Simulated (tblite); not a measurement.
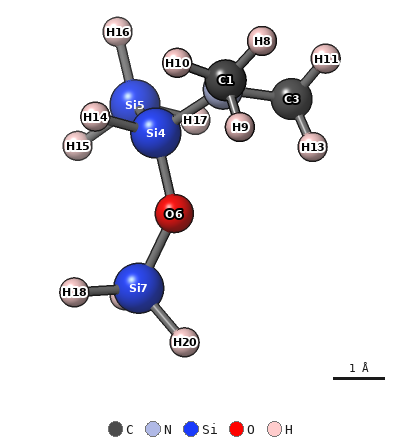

The structure as given in the input (ball-and-stick view, seen at a tilt; atoms are numbered from 1 in the order of the input). Bond lengths as drawn: C–H 1.09 to 1.11 Å, C–N 1.46 Å, H–Si 1.47 to 1.49 Å, N–Si 1.74 Å, O–Si 1.65 to 1.66 Å and Si–Si 2.35 Å.

# C₂H₁₃NOSi₃: geometry relaxation (part 1 of 2)

- system: C₂H₁₃NOSi₃
- method: GFN2-xTB geometry optimisation, gas phase (tblite 0.8.0)

It belongs to a series of runs on one base structure; here: constitutional isomer.

The input:
```
{"job": {"kind": "relax", "xc": "GFN2-xTB", "basis": "xTB"}, "charge": 0, "multiplicity": 1}
C     -2.261400     1.180600     0.096400
N     -1.392400     0.028500     0.285700
C     -1.817800    -1.050800    -0.608000
Si     0.294500     0.277300     0.616200
Si     1.311800    -1.512200     1.749000
O      0.988100     0.565100    -0.849300
Si     2.473600     0.985600    -1.462200
H     -3.319500     0.900100     0.172700
H     -2.099900     1.651000    -0.878200
H     -2.116900     1.940900     0.878200
H     -2.903600    -1.243700    -0.504100
H     -1.329800    -1.999400    -0.385300
H     -1.631500    -0.794300    -1.649700
H      0.396900     1.493500     1.453300
H      2.754700    -1.209000     1.958000
H      0.680400    -1.748900     3.082400
H      1.211600    -2.757000     0.939300
H      2.909200     2.266200    -0.871500
H      3.454100    -0.067700    -1.098700
H      2.392800     1.104800    -2.927300
```

The first line tells a small driver script what to run in tblite; the rest is the geometry in Å.

Command:
```bash
OMP_NUM_THREADS=1 python <driver script> task.json out
```

Output:
```
step      E/eV     max force
  0    -631.26051    1.296
  1    -631.31550    0.670
  2    -631.36775    0.722
  3    -631.40308    0.741
  4    -631.43081    0.351
  5    -631.44152    0.262
  6    -631.45027    0.253
  7    -631.45865    0.284
  8    -631.46753    0.257
  9    -631.47504    0.255
 10    -631.48151    0.217
 11    -631.48682    0.193
 12    -631.49052    0.164
 13    -631.49348    0.131
 14    -631.49650    0.159
 15    -631.49939    0.186
 16    -631.50202    0.142
 17    -631.50409    0.130
 18    -631.50565    0.093
 19    -631.50718    0.139
 20    -631.50914    0.172
 21    -631.51166    0.157
 22    -631.51447    0.131
 23    -631.51711    0.107
 24    -631.51942    0.102
 25    -631.52174    0.117
 26    -631.52447    0.140
 27    -631.52738    0.139
 28    -631.53004    0.151
 29    -631.53241    0.122
 30    -631.53471    0.101
 31    -631.53692    0.122
 32    -631.53874    0.108
 33    -631.54014    0.072
 34    -631.54134    0.075
 35    -631.54258    0.093
 36    -631.54411    0.090
 37    -631.54605    0.104
 38    -631.54819    0.107
 39    -631.54998    0.109
 40    -631.55120    0.088
 41    -631.55198    0.061
 42    -631.55257    0.056
 43    -631.55326    0.085
 44    -631.55420    0.079
 45    -631.55583    0.083
 46    -631.55646    0.074
 47    -631.55711    0.061
 48    -631.55758    0.056
 49    -631.55815    0.073
 50    -631.55874    0.077
 51    -631.55931    0.050
 52    -631.55973    0.046
 53    -631.56003    0.039
 54    -631.56027    0.038
 55    -631.56044    0.032
 56    -631.56055    0.019
 57    -631.56064    0.022
 58    -631.56076    0.029
 59    -631.56093    0.035
 60    -631.56110    0.029
 61    -631.56122    0.026
 62    -631.56133    0.027
 63    -631.56145    0.037
 64    -631.56160    0.038
 65    -631.56174    0.025
 66    -631.56186    0.029
 67    -631.56198    0.028
 68    -631.56213    0.040
 69    -631.56234    0.045
 70    -631.56255    0.031
 71    -631.56275    0.028
 72    -631.56296    0.034
 73    -631.56331    0.060
 74    -631.56387    0.082
 75    -631.56454    0.076
 76    -631.56508    0.047
 77    -631.56545    0.047
 78    -631.56573    0.042
 79    -631.56602    0.047
 80    -631.56622    0.039
 81    -631.56643    0.024
 82    -631.56658    0.021
 83    -631.56674    0.032
 84    -631.56706    0.057
 85    -631.56756    0.074
 86    -631.56820    0.072
 87    -631.56881    0.049
 88    -631.56928    0.047
 89    -631.56961    0.038
 90    -631.56973    0.062
 91    -631.57007    0.038
 92    -631.57028    0.036
 93    -631.57074    0.042
 94    -631.57104    0.041
 95    -631.57167    0.057
 96    -631.57249    0.081
 97    -631.57366    0.072
 98    -631.57474    0.075
 99    -631.57554    0.075
100    -631.57641    0.088
101    -631.57768    0.094
102    -631.57963    0.115
103    -631.58079    0.100
104    -631.58176    0.066
105    -631.58224    0.085
106    -631.58282    0.055
107    -631.58389    0.058
108    -631.58466    0.054
109    -631.58553    0.059
110    -631.58630    0.050
111    -631.58725    0.059
112    -631.58826    0.066
113    -631.58895    0.083
114    -631.58945    0.065
115    -631.58987    0.063
116    -631.59046    0.055
117    -631.59087    0.043
118    -631.59119    0.032
119    -631.59135    0.025
120    -631.59150    0.033
121    -631.59163    0.030
122    -631.59172    0.020
123    -631.59179    0.018
124    -631.59186    0.018
125    -631.59196    0.023
126    -631.59208    0.024
127    -631.59218    0.027
128    -631.59226    0.017
129    -631.59231    0.015
130    -631.59235    0.015
131    -631.59239    0.017
132    -631.59246    0.022
133    -631.59254    0.020
134    -631.59260    0.021
135    -631.59265    0.018
136    -631.59268    0.011
137    -631.59270    0.010
138    -631.59272    0.015
139    -631.59275    0.016
140    -631.59279    0.016
141    -631.59285    0.018
142    -631.59293    0.025
143    -631.59303    0.030
144    -631.59315    0.032
145    -631.59329    0.022
146    -631.59345    0.031
147    -631.59362    0.038
148    -631.59381    0.036
149    -631.59397    0.031
150    -631.59408    0.020
151    -631.59417    0.021
152    -631.59426    0.020
153    -631.59437    0.028
154    -631.59449    0.028
155    -631.59462    0.022
156    -631.59477    0.033
157    -631.59492    0.046
158    -631.59513    0.058
159    -631.59539    0.050
160    -631.59568    0.038
161    -631.59586    0.035
162    -631.59597    0.028
163    -631.59603    0.021
164    -631.59612    0.017
165    -631.59617    0.015
166    -631.59623    0.016
167    -631.59629    0.020
168    -631.59636    0.026
169    -631.59642    0.026
170    -631.59649    0.021
171    -631.59655    0.014
172    -631.59660    0.016
173    -631.59664    0.016
174    -631.59669    0.022
175    -631.59676    0.025
176    -631.59690    0.033
177    -631.59720    0.031
178    -631.59744    0.039
179    -631.59778    0.043
180    -631.59820    0.043
181    -631.59874    0.051
182    -631.59911    0.072
183    -631.59966    0.049
184    -631.59995    0.036
185    -631.60033    0.043
186    -631.60096    0.057
187    -631.60188    0.096
188    -631.60258    0.092
189    -631.60336    0.087
190    -631.60435    0.074
191    -631.60579    0.117
192    -631.60725    0.123
193    -631.60809    0.194
194    -631.60980    0.094
195    -631.61160    0.084
196    -631.61328    0.109
197    -631.61441    0.194
198    -631.61578    0.094
199    -631.61707    0.082
200    -631.61900    0.134
201    -631.61853    0.217
202    -631.62105    0.083
203    -631.62189    0.087
204    -631.62330    0.095
205    -631.62363    0.123
206    -631.62484    0.067
207    -631.62588    0.060
208    -631.62670    0.061
209    -631.62735    0.052
210    -631.62798    0.054
211    -631.62889    0.067
212    -631.62969    0.074
213    -631.63046    0.082
214    -631.63110    0.102
215    -631.63228    0.091
216    -631.63385    0.074
217    -631.63508    0.072
218    -631.63639    0.079
219    -631.63812    0.099
220    -631.64063    0.095
221    -631.64310    0.126
222    -631.64364    0.217
223    -631.64683    0.143
224    -631.64865    0.103
225    -631.65033    0.063
226    -631.65240    0.136
227    -631.65390    0.120
228    -631.65526    0.078
229    -631.65678    0.118
230    -631.65677    0.097
231    -631.65772    0.065
232    -631.65816    0.074
233    -631.65869    0.070
234    -631.65938    0.044
235    -631.65961    0.043
236    -631.66003    0.044
237    -631.66033    0.056
238    -631.66060    0.046
239    -631.66087    0.044
240    -631.66119    0.050
241    -631.66162    0.054
242    -631.66222    0.063
243    -631.66308    0.070
244    -631.66420    0.081
245    -631.66534    0.066
246    -631.66607    0.057
247    -631.66643    0.113
248    -631.66705    0.041
249    -631.66740    0.029
250    -631.66772    0.030
251    -631.66788    0.022
252    -631.66799    0.018
253    -631.66806    0.016
254    -631.66813    0.018
255    -631.66819    0.015
256    -631.66824    0.012
257    -631.66827    0.011
258    -631.66829    0.014
259    -631.66832    0.011
260    -631.66835    0.012
261    -631.66837    0.014
262    -631.66840    0.014
263    -631.66842    0.009
```

Trajectory as extended XYZ (Å, eV, eV/Å), 11 of the 264 frames kept, from step=0 to step=263:
```
20
Properties=species:S:1:pos:R:3:forces:R:3 step=0 energy=-631.26051
C    -2.2614    1.1806    0.0964   -0.0850   0.2420   0.3690
N    -1.3924    0.0285    0.2857   -0.5470  -0.1410  -0.2010
C    -1.8178   -1.0508   -0.6080   -0.3030   0.0110   0.3900
Si    0.2945    0.2773    0.6162   -0.0730  -0.4520   0.2940
Si    1.3118   -1.5122    1.7490   -0.3390   0.3210  -0.3670
O     0.9881    0.5651   -0.8493    1.2300   0.3640  -0.1860
Si    2.4736    0.9856   -1.4622   -0.2240  -0.2170   0.2580
H    -3.3195    0.9001    0.1727    0.1760  -0.2320  -0.1100
H    -2.0999    1.6510   -0.8782   -0.0460   0.0390  -0.0370
H    -2.1169    1.9409    0.8782    0.3220  -0.3200  -0.2300
H    -2.9036   -1.2437   -0.5041    0.3700   0.2790   0.0920
H    -1.3298   -1.9994   -0.3853    0.2730   0.2300   0.1240
H    -1.6315   -0.7943   -1.6497    0.0680   0.0140  -0.2000
H     0.3969    1.4935    1.4533   -0.1190  -0.0450  -0.2850
H     2.7547   -1.2090    1.9580   -0.3610  -0.1820   0.0100
H     0.6804   -1.7489    3.0824    0.2850   0.0030  -0.4410
H     1.2116   -2.7570    0.9393    0.1270   0.1660   0.3370
H     2.9092    2.2662   -0.8715   -0.1700  -0.1990  -0.0530
H     3.4541   -0.0677   -1.0987   -0.3100   0.1930  -0.0340
H     2.3928    1.1048   -2.9273   -0.2730  -0.0750   0.2710
20
Properties=species:S:1:pos:R:3:forces:R:3 step=26 energy=-631.52447
C    -2.2861    1.2014    0.0680    0.0080   0.0230  -0.0180
N    -1.3885    0.0811    0.1983   -0.0080  -0.0080  -0.0010
C    -1.7899   -1.0562   -0.5896    0.0280  -0.0330  -0.0420
Si    0.2598    0.3040    0.6563   -0.0260  -0.0820  -0.0040
Si    1.2090   -1.5145    1.6751    0.0590  -0.1180   0.0470
O     1.2196    0.6289   -0.6291   -0.0370   0.0490   0.0110
Si    2.5674    0.9992   -1.4387    0.0720   0.0410  -0.0170
H    -3.3179    0.8868    0.2468    0.0270  -0.0680   0.0260
H    -2.2407    1.6617   -0.9261    0.0080  -0.0170  -0.0240
H    -2.0173    1.9462    0.8095   -0.0310   0.1090   0.0020
H    -2.8374   -1.3079   -0.4018   -0.0090   0.0470   0.0840
H    -1.1751   -1.9110   -0.3201    0.0260  -0.0690  -0.0300
H    -1.6813   -0.8730   -1.6662    0.0200   0.0190  -0.0070
H     0.2353    1.5387    1.4414   -0.0030   0.0710   0.0300
H     2.6442   -1.2574    1.8895   -0.0900  -0.0280   0.0400
H     0.6346   -1.8183    2.9942    0.0390   0.0320  -0.0590
H     1.1799   -2.7930    0.9436   -0.0320   0.0440  -0.0060
H     3.0510    2.2908   -0.9509   -0.0300   0.0330  -0.0340
H     3.5727   -0.0278   -1.1623   -0.0310  -0.0500  -0.0190
H     2.1556    1.0310   -2.8411    0.0120   0.0020   0.0220
20
Properties=species:S:1:pos:R:3:forces:R:3 step=53 energy=-631.56003
C    -2.2629    1.1859    0.0038   -0.0070   0.0170  -0.0070
N    -1.3038    0.1207    0.1451   -0.0060   0.0050   0.0380
C    -1.7176   -1.0692   -0.5533    0.0020   0.0170  -0.0090
Si    0.2951    0.3652    0.7317    0.0260   0.0080   0.0060
Si    1.1412   -1.5564    1.6589    0.0140  -0.0120   0.0100
O     1.3428    0.8718   -0.4196    0.0110  -0.0070   0.0110
Si    2.5802    1.0613   -1.4403   -0.0270   0.0060   0.0110
H    -3.2417    0.8582    0.3695   -0.0020  -0.0100  -0.0020
H    -2.3753    1.4894   -1.0435    0.0020   0.0070  -0.0160
H    -1.9486    2.0496    0.5823    0.0230  -0.0040  -0.0070
H    -2.7076   -1.3844   -0.2048    0.0230  -0.0080   0.0080
H    -1.0099   -1.8756   -0.3774   -0.0230   0.0030  -0.0010
H    -1.7819   -0.8914   -1.6340   -0.0040  -0.0130  -0.0210
H     0.1767    1.5506    1.5880   -0.0060  -0.0110   0.0120
H     2.5735   -1.4494    1.9660   -0.0210   0.0190  -0.0040
H     0.4883   -1.8865    2.9314    0.0030  -0.0070  -0.0150
H     1.0311   -2.7725    0.8359    0.0070   0.0050   0.0060
H     3.1784    2.3630   -1.1482   -0.0110   0.0000   0.0090
H     3.5298   -0.0288   -1.2105   -0.0050  -0.0080  -0.0010
H     2.0071    1.0092   -2.7840    0.0010  -0.0070  -0.0280
20
Properties=species:S:1:pos:R:3:forces:R:3 step=79 energy=-631.56602
C    -2.2088    1.2199   -0.0699    0.0130  -0.0040   0.0010
N    -1.2786    0.1373    0.1283    0.0030  -0.0140  -0.0150
C    -1.7089   -1.0666   -0.5356    0.0000  -0.0050  -0.0130
Si    0.2930    0.3524    0.7969   -0.0370   0.0090  -0.0280
Si    1.1501   -1.5896    1.6658    0.0180  -0.0170   0.0320
O     1.3764    0.9305   -0.2850    0.0010   0.0040   0.0030
Si    2.5068    1.0657   -1.4294    0.0060   0.0240   0.0100
H    -3.1914    0.9512    0.3344    0.0120   0.0020  -0.0090
H    -2.3312    1.4512   -1.1356    0.0180  -0.0090   0.0220
H    -1.8525    2.1116    0.4368    0.0000  -0.0020   0.0110
H    -2.6699   -1.4050   -0.1298    0.0180   0.0100   0.0070
H    -0.9735   -1.8559   -0.3999   -0.0310  -0.0090   0.0140
H    -1.8415   -0.8976   -1.6123    0.0160  -0.0020   0.0150
H     0.1468    1.4954    1.7030   -0.0140   0.0180   0.0150
H     2.5508   -1.4103    2.0680   -0.0060  -0.0070   0.0000
H     0.4482   -2.0328    2.8771   -0.0090   0.0150  -0.0290
H     1.1615   -2.7639    0.7783   -0.0010   0.0160  -0.0130
H     3.1301    2.3726   -1.2205   -0.0120  -0.0280  -0.0040
H     3.4543   -0.0356   -1.2475    0.0060   0.0040  -0.0120
H     1.8332    0.9800   -2.7260   -0.0010  -0.0040  -0.0040
```

Timing: the GFN2-xTB geometry optimisation behind this (20 atoms in its input) took 4.2 s of wall time on one thread of Arm Neoverse N1, with a peak memory of 0.18 GiB. The host was shared, so the time is rough.
